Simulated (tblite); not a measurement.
# GaBr3F (charge −1): frequency calculation

GaBr3F, charge −1, SMILES [F][Ga-]([Br])([Br])[Br], computed with GFN2-xTB harmonic vibrations, gas phase (tblite 0.8.0).

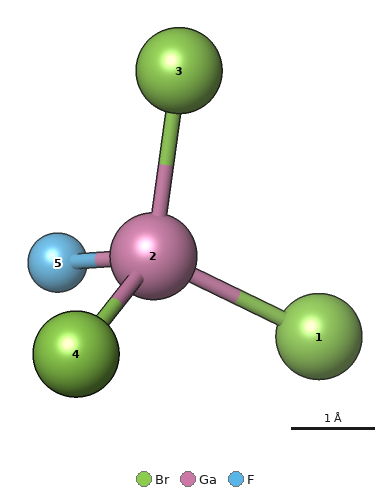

*The structure as given in the input (ball-and-stick view, seen at a tilt; atoms are numbered from 1 in the order of the input). Sticks mark near contacts.*

Bond lengths as drawn: Br–Ga 2.35 Å and F–Ga 1.82 Å.

Input:
```
{"job": {"kind": "ir", "xc": "GFN2-xTB", "basis": "xTB"}, "charge": -1, "multiplicity": 1}
Br     0.212428    -2.245952    -0.344361
Ga     0.026605    -0.035923     0.423308
Br    -2.018046     0.913483    -0.231162
Br     1.831230     1.275172    -0.307642
F      0.072857    -0.080481     2.237403
```

The first line tells a small driver script what to run in tblite; the rest is the geometry in Å.

Machine: 1 CPU thread, shared host.

Launch command:
```bash
OMP_NUM_THREADS=1 python <driver script> task.json out
```

The program's output:
```
mode    cm-1     km/mol
  1      64.4      1.55
  2      65.1      1.61
  3      91.9     14.55
  4     119.3     35.74
  5     119.9     35.85
  6     195.1      2.43
  7     262.5     62.54
  8     263.0     62.38
  9     387.3     82.72
ZPE 9.383  H(298)-E 33.955  G(298)-E -84.916 kJ/mol  S 398.69 J/(mol K)
```

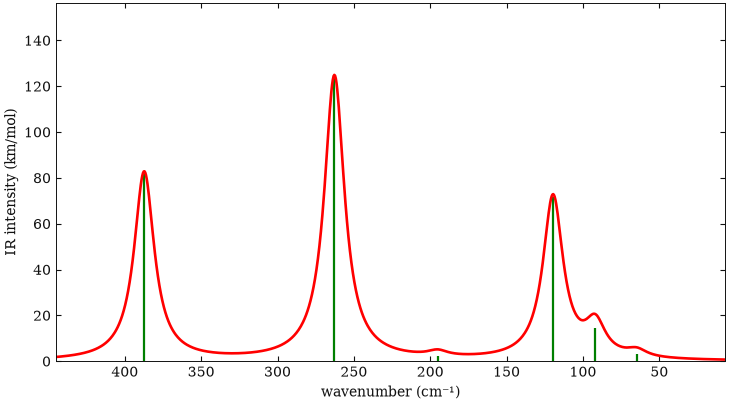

*Harmonic infrared spectrum, unscaled: sticks (degenerate modes added up, dark ones marked on the axis) with a Lorentzian envelope of 16 cm⁻¹ full width, scaled to the tallest stick.*

9 modes from 64 to 387 cm⁻¹, none imaginary. The strongest line is at 263 cm⁻¹ (125 km/mol). All modes, in cm⁻¹ (km/mol): 64 (1.6), 65 (1.6), 92 (14.6), 119 (36), 120 (36), 195 (2.4), 262 (63), 263 (62), 387 (83).

Summary:

- outcome: converged
- total energy: −510.1621 eV
- zero-point energy: 2.2430 kcal/mol
- peak memory: 0.36 GiB

Run time: the GFN2-xTB harmonic vibrations run behind this (5 atoms in its input) took 0.19 s of wall time on one thread of Arm Neoverse V1. The machine was shared, so the time is rough.
